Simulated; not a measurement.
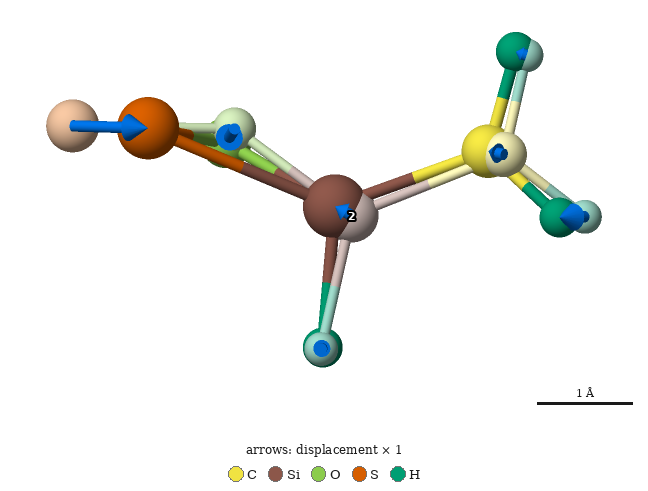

A relaxation of CH3OSSi (charge −1). The starting structure is drawn faded, the final one solid; blue arrows show the displacements, at their true length. The two geometries are superimposed by the best rigid fit.

A ball-and-stick model, seen at a tilt.

Computed with RKS PBE0-D4/def2-TZVPD.

Input file:
```yaml
crystal:
  periodic: [false, false, false]
  atoms:
    - {symbol: C, position_ang: [-0.416830, 1.370130, -0.201620]}
    - {symbol: Si, position_ang: [0.242840, -0.262720, -0.275350]}
    - {symbol: O, position_ang: [-0.225070, -1.430130, 0.680890]}
    - {symbol: S, position_ang: [0.616410, -2.706010, 1.563500]}
    - {symbol: H, position_ang: [-1.235940, 1.621430, 0.454700]}
    - {symbol: H, position_ang: [-0.370540, 1.982620, -1.090530]}
    - {symbol: H, position_ang: [1.389150, -0.575320, -1.131580]}
basis:
  gaussian: {orbitals: def2-TZVPD}
total_charge: -1
hamiltonian: {xc: pbe0, dispersion: d4}
relax: {f_tol: 0.005, max_steps: 200}
```

Launched with:
```bash
dft run in.yaml --threads 2 --pin off --events-out ev --progress --plain --max-ram 4352MiB
```

**Which element moves most?**

Sulfur: up to 0.94 Å, against 0.62 Å for oxygen.

**What did the optimiser do to the structure, and how much energy did it gain?**

The atom that moves furthest after the best rigid fit is S4 (0.94 Å). Largest moves by element: S 0.94 Å, O 0.62 Å, H 0.45 Å, C 0.22 Å, Si 0.20 Å. Some distances before and after: Si2–S4 3.081 → 2.202 Å, Si2–O3 1.580 → 1.672 Å, C1–Si2 1.763 → 1.724 Å, Si2–H7 1.465 → 1.493 Å. Bond angles that change, for instance: Si2–O3–S4 134.1° → 79.4°, C1–Si2–H7 121.0° → 114.3°, O3–Si2–H7 115.3° → 111.5°. The energy falls by 73.0 kJ/mol in 17 geometry steps. Largest force component: 1.5 eV/Å at the start, 0.0047 eV/Å at the end. The run took 85 s on 2 threads of Arm Neoverse V2, with other jobs on the host.
